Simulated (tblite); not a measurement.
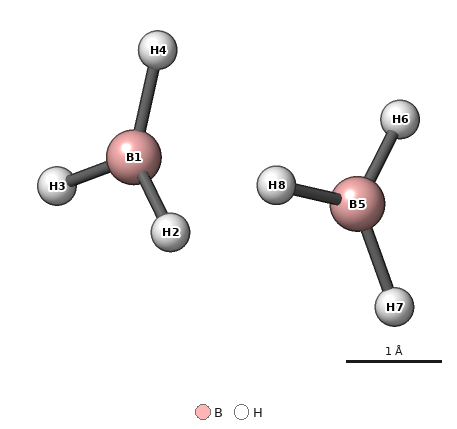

*The structure (ball-and-stick view, seen at a tilt; atoms are numbered from 1 in the order of the input).*

Bond lengths as drawn: B–H 1.16 to 1.18 Å.

## B₂H₆: relaxed scan

System: B₂H₆.
Method: GFN2-xTB relaxed scan under a harmonic restraint, gas phase (tblite 0.8.0).

**Input**
```
{"job": {"xc": "GFN2-xTB", "basis": "xTB", "coordinate": [["d", [3, 4], 1], ["d", [1, 4], -1]], "kind": "drive"}, "charge": 0, "multiplicity": 1}
B      1.106295    -0.732978     0.804914
H      1.819340    -0.862354    -0.110079
H      0.378672    -1.596993     1.097690
H      1.272897     0.149876     1.549248
B     -1.136256     0.763465    -0.847635
H     -1.748687     1.626640    -0.361391
H     -1.364162     0.418903    -1.936743
H     -0.282457     0.233838    -0.236837
```

The first line tells a small driver script what to run in tblite; the rest is the geometry in Å.

Hardware: 1 CPU thread, shared host.

Command:
```bash
OMP_NUM_THREADS=1 python <driver script> task.json out
```

**What the program printed**
```
point  coordinate     E/eV
  0     -0.152     -149.21611
  1     -0.308     -149.20841
  2     -0.462     -149.19382
  3     -0.621     -149.18266
  4     -0.775     -149.16729
  5     -0.935     -149.16054
  6     -1.090     -149.15100
  7     -1.248     -149.14891
```

**Key numbers**

```json
{"quantity": "outcome", "value": "converged"}
{"quantity": "peak memory", "value": "0.18 GiB"}
```

Time and hardware: the tblite run behind this (8 atoms in its input) took 0.44 s of wall time on one thread of Intel Xeon Platinum 8259CL. The machine was shared with other jobs, which can slow a run.
